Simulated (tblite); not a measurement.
# C2H5NSi (SMILES NC1=C[SiH2]1): GFN2-xTB

Aim: energy and gradient of C2H5NSi. Input form: a Python script.

Program for the calculation: tblite 0.8.0.

16 further runs of the same task are left out: 16 set aside as unsound or not needed.

## 1. Starting point

C2H5NSi has 9 atoms, charge 0, and is taken as a singlet. SMILES: `NC1=C[SiH2]1`. The coordinates come from a GFN2-xTB relaxation. This is one conformer, not always the lowest.

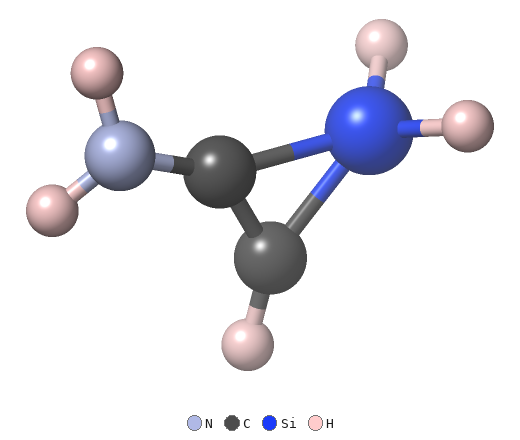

Viewed from a chosen angle; nitrogen light blue, carbon dark grey, silicon blue, hydrogen pink.

## 2. Energy and gradient at GFN2-xTB

Contents of start.xyz:

```xyz
9

N      0.092950     1.177230    -1.229060
C      0.073480     0.205170    -0.283590
C      0.775320    -0.909490     0.022050
Si    -0.669360    -0.723070     1.154610
H      0.942710     1.299900    -1.762580
H     -0.424210     2.022770    -1.049950
H      1.646280    -1.413280    -0.355170
H     -0.528220    -0.181740     2.504230
H     -1.908950    -1.477500     0.999460
```

Contents of script.py:

```python
"""GFN2-xTB energy and gradient"""
import json
import numpy as np
from tblite.interface import Calculator
from tblite.interface import symbols_to_numbers

symbols = list(map(str, np.loadtxt("start.xyz", skiprows=2, usecols=0, dtype=str, ndmin=1)))
numbers = np.array(symbols_to_numbers(symbols))
positions = np.loadtxt("start.xyz", skiprows=2, usecols=(1, 2, 3), ndmin=2) / 0.5291772

calculator = Calculator("GFN2-xTB", numbers, positions, charge=0, uhf=0)
calculator.set("accuracy", 0.1)
sp = calculator.singlepoint()

print(f"Energy: {sp.get('energy') * 27.211386:.8f} eV")
eps = np.atleast_2d(sp.get("orbital-energies")) * 27.211386
occ = np.atleast_2d(sp.get("orbital-occupations"))
filled = occ.sum(axis=0) if eps.shape[0] == 1 else occ[0]
homo = np.nonzero(filled > 0.5)[0].max()
print(f"HOMO {eps[0, homo]:.4f} eV")
if homo + 1 < eps.shape[1]:
    print(f"LUMO {eps[0, homo + 1]:.4f} eV, gap {eps[0, homo + 1] - eps[0, homo]:.4f} eV")
mu = sp.get("dipole") * 2.541746
print(f"Dipole moment: {np.linalg.norm(mu):.4f} D, components " + " ".join(f"{c:.4f}" for c in mu))
q = sp.get("charges")
g = sp.get("gradient")
print("atom     charge      dE/dx        dE/dy        dE/dz   (Eh/bohr)")
for i, s in enumerate(symbols):
    print(f"{s:<2}{i + 1:<3} {q[i]:9.4f} {g[i, 0]:12.7f} {g[i, 1]:12.7f} {g[i, 2]:12.7f}")
print(f"gradient norm {np.linalg.norm(g):.6f} Eh/bohr")
out = {k: np.asarray(sp.get(k)).tolist() for k in ("energy", "gradient", "charges", "dipole", "orbital-energies", "orbital-occupations")}
out.update(symbols=symbols, positions=(positions * 0.529177210903).tolist())
json.dump(out, open("results.json", "w"))
```

Started as:

```sh
$ python script.py
```

The log of the run:

```text
------------------------------------------------------------
  cycle        total energy    energy error   density error
------------------------------------------------------------
      1     -11.18241118615  -1.1356549E+01   2.3391022E-01
      2     -11.27460911371  -9.2197928E-02   1.7383958E-01
      3     -11.36183371513  -8.7224601E-02   8.1604076E-02
      4     -11.35877084093   3.0628742E-03   4.8155254E-02
      5     -11.36874274159  -9.9719007E-03   1.2579486E-02
      6     -11.36932822387  -5.8548228E-04   7.6773179E-03
      7     -11.36948182493  -1.5360107E-04   2.7104442E-03
      8     -11.36948154457   2.8036878E-07   1.0083489E-03
      9     -11.36948475364  -3.2090719E-06   3.8756074E-04
     10     -11.36948476700  -1.3363120E-08   5.8847342E-05
     11     -11.36948478296  -1.5958785E-08   3.0451021E-05
     12     -11.36948478522  -2.2651161E-09   4.2752051E-06
     13     -11.36948478524  -1.2358115E-11   1.4883750E-06
------------------------------------------------------------

 total:                                   0.006 sec
Energy: -309.37943911 eV
HOMO -9.0630 eV
LUMO -5.1007 eV, gap 3.9622 eV
Dipole moment: 1.6001 D, components -0.1381 1.5878 -0.1414
atom     charge      dE/dx        dE/dy        dE/dz   (Eh/bohr)
N 1     -0.2552   -0.0000071   -0.0001473   -0.0000780
C 2     -0.0395   -0.0000289    0.0001243    0.0000914
C 3     -0.1828    0.0000475   -0.0003601    0.0002000
Si4      0.3659    0.0001082    0.0001509   -0.0002007
H 5      0.1543    0.0000771    0.0000480   -0.0000243
H 6      0.1471   -0.0001389    0.0001841    0.0000234
H 7      0.0145   -0.0000083    0.0000616   -0.0000473
H 8     -0.1035    0.0000040   -0.0000195    0.0000011
H 9     -0.1007   -0.0000537   -0.0000418    0.0000343
gradient norm 0.000612 Eh/bohr
```

It took 0.28 s on 1 thread of Intel Xeon at 2.70GHz, shared host.

## 3. Summary of results

At GFN2-xTB:

| quantity | value |
| --- | --- |
| total energy | -11.36948 Eh |
| dipole moment | 1.60 D |
| HOMO energy | -9.06 eV |
| LUMO energy | -5.10 eV |
| HOMO–LUMO gap | 3.96 eV |
| largest force on an atom | 0.021 eV/Å |

Mulliken charges run from -0.26 on N1 to +0.37 on Si4.
